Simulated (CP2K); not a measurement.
# CH7B2N (SMILES BBNC): GFN1-xTB

Aim: the vertical ionisation energy of CH7B2N at GFN1-xTB, from 2 runs. 

Program for the calculation: CP2K 2026.2.

3 further runs of the same task are left out: 1 that didn't finish, 2 set aside as unsound or not needed.

**1. The molecule**

CH7B2N has 11 atoms, charge 0, and is taken as a singlet. As SMILES, `BBNC`. The coordinates come from a GFN2-xTB relaxation. This is one conformer, not always the lowest.

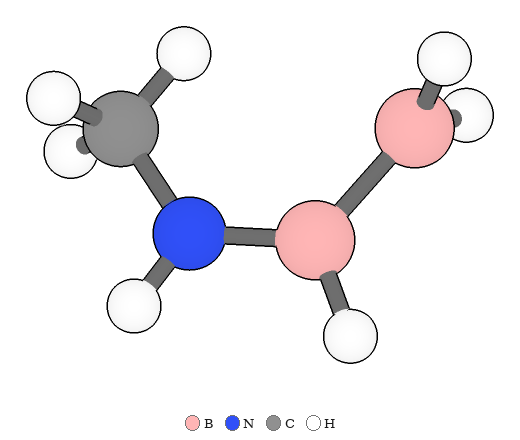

Viewed from a chosen angle; boron pink, nitrogen blue, carbon grey, hydrogen white.

**2. A single-point energy at GFN1-xTB**

Contents of molecule.xyz:

```xyz
11

B     -0.863940     1.637840     0.042310
B     -0.216750     0.508700    -0.972690
N      0.386360    -0.676810    -0.586940
C      0.568400    -1.162290     0.761430
H     -1.995190     1.630930     0.361690
H     -0.249370     2.554360     0.447790
H     -0.241140     0.691210    -2.143050
H      0.767090    -1.320870    -1.266760
H      0.082280    -2.133520     0.898550
H      1.630980    -1.279220     0.998510
H      0.131270    -0.450330     1.459150
```

Contents of job.inp:

```
&FORCE_EVAL
    METHOD QS
    &DFT
        CHARGE 0
        MULTIPLICITY 1
        &QS
            METHOD XTB
            EPS_DEFAULT 1.0E-10
            &XTB
                GFN_TYPE 1
                CHECK_ATOMIC_CHARGES F
            &END XTB
        &END QS
        &POISSON
            PERIODIC NONE
            POISSON_SOLVER ANALYTIC
        &END POISSON
        &SCF
            SCF_GUESS ATOMIC
            EPS_SCF 1.0E-07
            MAX_SCF 50
            &OT ON
                MINIMIZER DIIS
                PRECONDITIONER FULL_ALL
            &END OT
            &OUTER_SCF
                EPS_SCF 1.0E-07
                MAX_SCF 8
            &END OUTER_SCF
        &END SCF
        &PRINT
            &MOMENTS
                PERIODIC F
                REFERENCE COM
                MAX_MOMENT 1
            &END MOMENTS
            &MO_CUBES
                NLUMO 1
                NHOMO -1
                WRITE_CUBE F
            &END MO_CUBES
            &HIRSHFELD OFF
            &END HIRSHFELD
        &END PRINT
    &END DFT
    &SUBSYS
        &CELL
            ABC [angstrom] 11.6 12.7 11.6
            PERIODIC NONE
        &END CELL
        &TOPOLOGY
            COORD_FILE_NAME molecule.xyz
            COORD_FILE_FORMAT XYZ
            &CENTER_COORDINATES
            &END CENTER_COORDINATES
        &END TOPOLOGY
    &END SUBSYS
&END FORCE_EVAL

&GLOBAL
    PROJECT job
    RUN_TYPE ENERGY
    PRINT_LEVEL MEDIUM
&END GLOBAL
```

Launch:

```bash
$ OMP_NUM_THREADS=1 cp2k.psmp -i job.inp -o job.out
```

The program printed:

```text
CP2K| version string:                                       CP2K version 2026.2
[...]
 GLOBAL| Method name                                                        CP2K
[...]
 GLOBAL| Run type                                                         ENERGY
[...]
                             - Atoms:                                         11
[...]
                             - Spherical basis functions:                     30
[...]
 Number of electrons:                                                         22
[...]
     1 OT DIIS     0.15E+00    0.0     0.03843984       -11.8408335175 -1.18E+01
[...]
    10 OT DIIS     0.15E+00    0.0     0.00000002       -11.8660261890 -6.98E-13
  *** SCF run converged in    10 steps ***
[...]
 TB_DIPOLE| Moment [Debye]          0.77002484      -1.50003826       0.36682601
 TB_DIPOLE| Derivative [a.u.]       0.00000000       0.00000000       0.00000000
[...]
 ENERGY| Total FORCE_EVAL ( QS ) energy [hartree]            -11.866026188976313
[...]
```

Run time: 0.96 s. Hardware: 1 thread of AMD EPYC 9R45 (Zen 5), shared host; peak memory 0.2 GiB.

**3. The doublet cation, same level**

molecule.xyz is that of step 2.

Contents of gas.inp:

```
&GLOBAL
  PROJECT gas
  RUN_TYPE ENERGY
  PRINT_LEVEL MEDIUM
&END GLOBAL

&FORCE_EVAL
  METHOD QS
  &DFT
    CHARGE 1
    MULTIPLICITY 2
    UKS T
    # Quickstep
    &QS
      METHOD XTB
      EPS_DEFAULT 1.0E-10
      &XTB
        GFN_TYPE 1
        CHECK_ATOMIC_CHARGES F
      &END XTB
    &END QS
    # isolated system
    &POISSON
      PERIODIC NONE
      POISSON_SOLVER ANALYTIC
    &END POISSON
    &SCF
      SCF_GUESS ATOMIC
      EPS_SCF 1.0E-07
      MAX_SCF 30
      &OT ON
        MINIMIZER DIIS
        PRECONDITIONER FULL_ALL
      &END OT
      &OUTER_SCF
        EPS_SCF 1.0E-07
        MAX_SCF 8
      &END OUTER_SCF
    &END SCF
    # extra output
    &PRINT
      &MOMENTS
        PERIODIC F
        REFERENCE COM
        MAX_MOMENT 1
      &END MOMENTS
      &MO_CUBES
        NLUMO 3
        NHOMO -1
        WRITE_CUBE F
      &END MO_CUBES
      &HIRSHFELD OFF
      &END HIRSHFELD
    &END PRINT
  &END DFT
  # structure
  &SUBSYS
    &CELL
      ABC [angstrom] 11.6 12.7 11.6
      PERIODIC NONE
    &END CELL
    &TOPOLOGY
      COORD_FILE_NAME molecule.xyz
      COORD_FILE_FORMAT XYZ
      &CENTER_COORDINATES
      &END CENTER_COORDINATES
    &END TOPOLOGY
  &END SUBSYS
&END FORCE_EVAL
```

Launch:

```bash
$ OMP_NUM_THREADS=1 cp2k.psmp -i gas.inp > gas.out 2>&1
```

The program printed:

```text
CP2K| version string:                                       CP2K version 2026.2
[...]
 GLOBAL| Method name                                                        CP2K
[...]
 GLOBAL| Run type                                                         ENERGY
[...]
                             - Atoms:                                         11
[...]
                             - Spherical basis functions:                     30
[...]
 Number of electrons:                                                         11
[...]
     1 OT DIIS     0.15E+00    0.0     0.03529501       -11.2804405177 -1.13E+01
[...]
    18 OT DIIS     0.15E+00    0.0     0.00000006       -11.3331966122 -3.84E-11
  *** SCF run converged in    18 steps ***
[...]
 TB_DIPOLE| Moment [Debye]         -0.54807257       0.56114718      -0.38520557
 TB_DIPOLE| Derivative [a.u.]       0.00000000       0.00000000       0.00000000
[...]
 ENERGY| Total FORCE_EVAL ( QS ) energy [hartree]            -11.333196612201537
[...]
```

It took 1.9 s on 1 thread of AMD EPYC 9R45 (Zen 5), shared host; peak memory 0.2 GiB.

**4. Outcome**

At GFN1-xTB:

| quantity | value |
| --- | --- |
| singlet CH7B2N: total energy | -11.86603 Eh |
| singlet CH7B2N: dipole moment (from atomic charges alone) | 1.73 D |
| singlet CH7B2N: HOMO energy | -11.26 eV |
| singlet CH7B2N: dispersion energy | -7.45 kJ/mol |
| doublet cation: total energy | -11.33320 Eh |
| doublet cation: HOMO energy (highest over α and β) | -17.63 eV |
| doublet cation: dispersion energy | -7.45 kJ/mol |
| vertical ionisation energy (to the doublet cation) | 14.499 eV |

**Reading.** The vertical ionisation energy comes to 14.50 eV (334 kcal/mol). xTB total energies overstate such differences by several eV unless an empirical shift is taken off; none is applied here. The dipole (singlet CH7B2N) comes from point charges on the atoms alone, without atomic dipoles, so it is partial.
